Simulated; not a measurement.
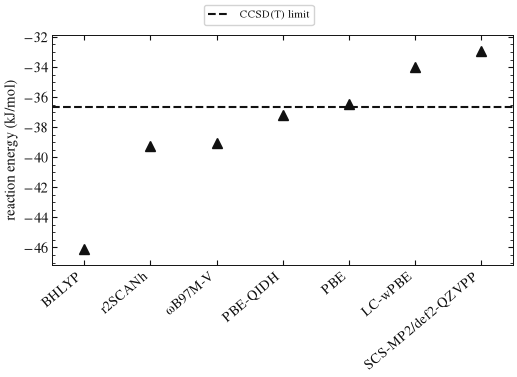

Electronic reaction energy of BN₂H₄Cl (NB(N)Cl) + CH₃FGeO (C[O][Ge][F]) [singlet] → CH₇BN₂O (COB(N)N) + GeClF ([F][Ge][Cl]) [singlet] (SMILES in brackets) at several levels (functionals in def2-TZVPP unless a basis is named), isolated molecules at PBE0-D4 triple-zeta geometries, minima by their frequencies, no zero-point or thermal terms. The line is frozen-core CCSD(T) at the basis limit (MP2 extrapolated from triple and quadruple zeta, plus CCSD(T) less MP2 in a smaller set). PBE-QIDH holds a correlation term that converges slowly with the basis, so part of the distance to the limit is basis error. No dispersion term is added to BHLYP, r2SCANh, PBE-QIDH, PBE and LC-wPBE. The distance of SCS-MP2/def2-QZVPP to the limit includes basis error.

**What do zero-point energy and temperature add?**

Zero-point change 0.4 kJ/mol; at 298.15 K and 1 bar the CCSD(T) limit plus thermal terms gives an enthalpy of reaction of −35.5 and a free energy of −38.7 kJ/mol (harmonic PBE0-D4 modes, ideal gas).

**What range do the values span, the line included?**

From −46.1 kJ/mol (BHLYP) to −32.9 kJ/mol (SCS-MP2/def2-QZVPP).

Caveats: no scalar relativity up to krypton; outer-core shells are correlated without core-valence functions, which makes the correlated values less sure; one conformer of each flexible molecule.
